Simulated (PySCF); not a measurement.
C$_{3}$H$_{6}$NSi$_{2}$ (doublet)

Input file:

```
{"job": {"kind": "epr", "basis": "pcH-1"}, "charge": 0, "multiplicity": 2}
N      0.901828    -2.927031    -1.203762
C      0.599910    -2.081647    -0.487805
C      0.219909    -1.014918     0.353995
Si    -1.583752    -0.296953     0.107169
C     -0.760427     1.403488    -0.283364
Si     1.012954     0.696804    -0.099582
H      0.398205    -1.316428     1.388039
H     -2.377550    -0.371481     1.343251
H     -1.014829     2.179093     0.436490
H     -0.979165     1.814984    -1.265485
H      1.787955     1.246586     1.013602
H      1.796161     0.666818    -1.328575
```

Launched as:

```sh
OMP_NUM_THREADS=1 python probes_run.py task.json out
```

Geometry: GFN2-xTB.

These are results of PySCF 2.14.0, density-fitted response routines, UKS B3LYP, pcH-1 on C H N Si, non-relativistic, mean-field spin-orbit, GIAO, not measurements.

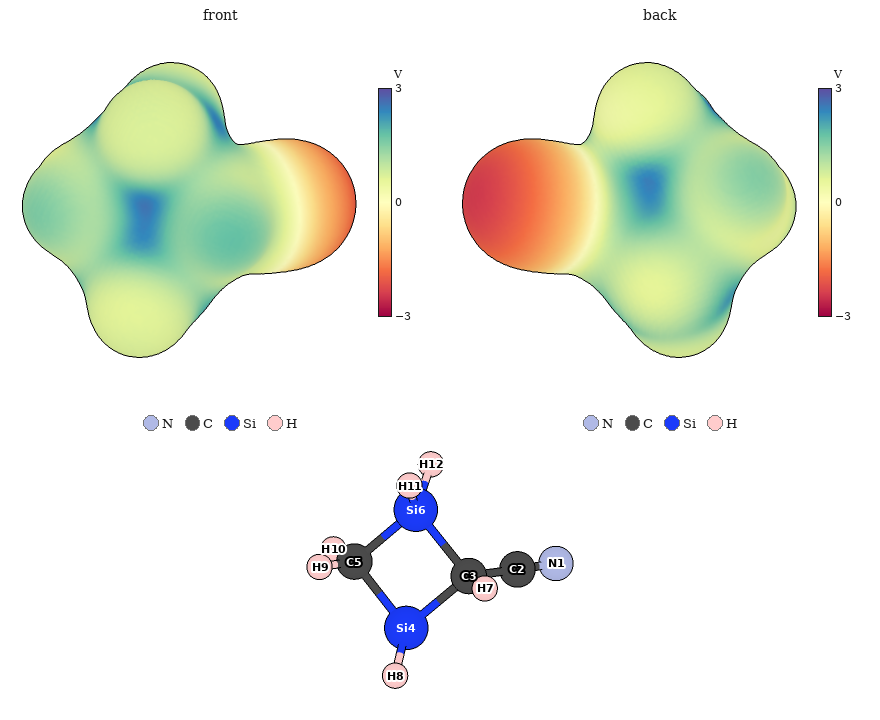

Figure 1. The electrostatic potential painted on the density surface at 0.004 e/bohr³, seen from the front and from behind; the colour scale runs from red (negative) to blue (positive). The bare structure is drawn below in the same view.

Question: Where is the surface potential most negative and most positive?

Answer: The most negative region (about −2.4 V, or −55 kcal/mol for a unit charge) lies over N1, the most positive (about +2.5 V, or +58 kcal/mol for a unit charge) over Si4 and Si6. N1 is a likely acceptor of a hydrogen bond.

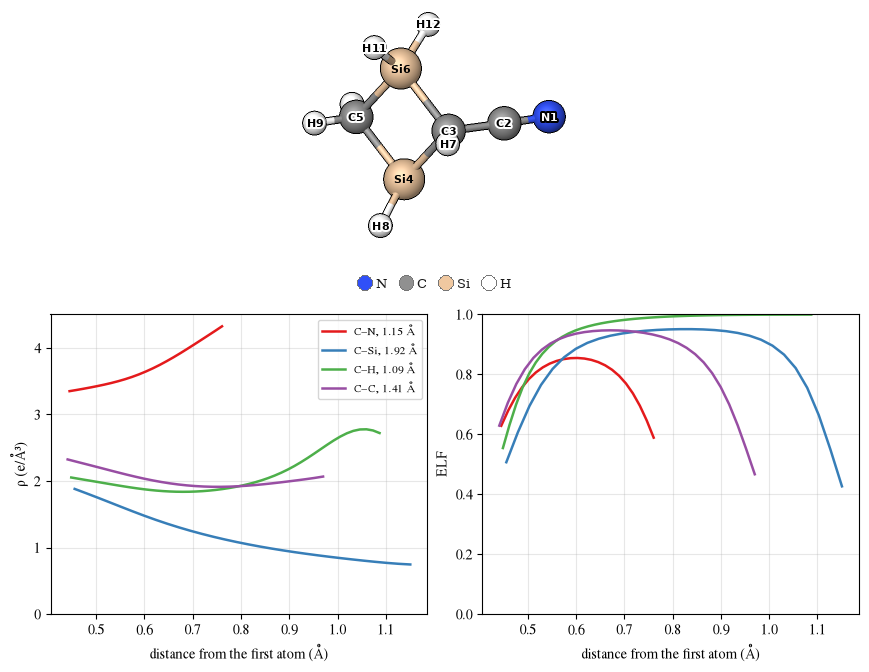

Figure 2. Electron density and ELF along straight lines between neighbouring atoms. The curves leave out the atomic cores. The structure is drawn too.

Question: What can be read from the curves?

Answer: C–N (1.15 Å): ρ is about 3.6 e/Å³ halfway; the ELF peaks at about 0.85 between the atoms; a multiple bond.
C–Si (1.92 Å): ρ is about 0.88 e/Å³ halfway; the ELF peaks at about 0.95 between the atoms (a shared electron pair).
C–H (1.09 Å): ρ is about 1.9 e/Å³ halfway; the ELF climbs to about 1 towards the hydrogen, as it does in any bond to H: an ordinary covalent bond to hydrogen.
C–C (1.41 Å): ρ at the midpoint is about 1.9 e/Å³; the ELF peaks at about 0.95 between the atoms: localised, covalent bonding.

The PySCF run behind this (12 atoms in its input) took 1.7 min on one thread of Intel Xeon at 2.5 GHz, with a peak memory of 0.88 GiB. The host was shared, so the time is rough.
